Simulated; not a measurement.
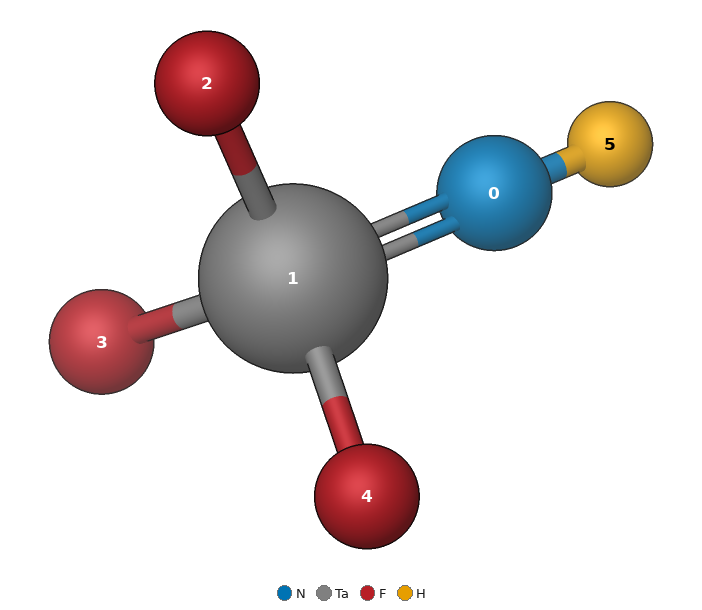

Starting geometry of the run. Atoms are numbered from 0, in the order of the input.

The calculation was set up as follows.

```yaml
crystal:
  periodic: [false, false, false]
  atoms:
    - {symbol: N, position_ang: [-0.785591, 0.677481, 0.752008]}
    - {symbol: Ta, position_ang: [0.286063, -0.253220, -0.274967]}
    - {symbol: F, position_ang: [1.488828, -1.187016, 0.818580]}
    - {symbol: F, position_ang: [-0.750520, -1.446747, -1.282643]}
    - {symbol: F, position_ang: [1.203843, 0.932784, -1.399881]}
    - {symbol: H, position_ang: [-1.400521, 1.212718, 1.340702]}
basis:
  gaussian: {orbitals: def2-SVP}
hamiltonian: {xc: {name: BLYP}}
md: {timestep: 1 fs, n_steps: 30, ensemble: nve, temperature: 500, initial_velocities: maxwell_boltzmann, seed: 254}
```

It was started with:

```sh
dft run in.yaml --threads 4 --pin off --events-out ev --progress --plain --max-ram 10444MiB
```

What the program printed (its end):

```
mean field -11206.36085066 eV, -411.8261653175 hartree, gradient 8.8e-6 eV, S^2 0.000000; 1 other end points of the search recorded, 0 dependent functions left out
the calculation of the forces begins
reference -11206.36122665 eV, -411.8261791351 hartree; 24, 24 occupied and 69, 69 virtual orbitals, 978 factors
md step    30: t =    30.00 fs  T =   242.4 K  F+E_penalty+E_count = -11206.36085066 eV  E_kin = 0.125350 eV  conserved = -11206.23550114 eV  (30 SCF iters)
Total energy: -11206.36122665 eV, -411.8261791351 hartree
Atom 0 at    -0.776169     0.742516     0.735676 Å, force    -1.368423     1.450641     1.617767 eV/Å
Atom 1 at     0.255998    -0.263310    -0.265071 Å, force     2.490052    -1.833617    -0.807760 eV/Å
Atom 2 at     1.693777    -1.106359     0.797939 Å, force    -1.486880     0.586041    -0.672924 eV/Å
Atom 3 at    -0.778590    -1.448944    -1.393710 Å, force     0.218399     0.470454     0.582056 eV/Å
Atom 4 at     1.300104     0.892564    -1.352485 Å, force    -0.310377     0.048376     0.010213 eV/Å
Atom 5 at    -1.282543     1.399581     1.380251 Å, force     0.457229    -0.721894    -0.729352 eV/Å
Dipole moment:    -0.248088     0.135641     0.174869 e Å
```

The run converged.

A run of the calculation behind this (6 atoms in its input) took 28 s (wall time) on 4 threads of Arm Neoverse V1. The host was shared with other jobs. The program was a development build.
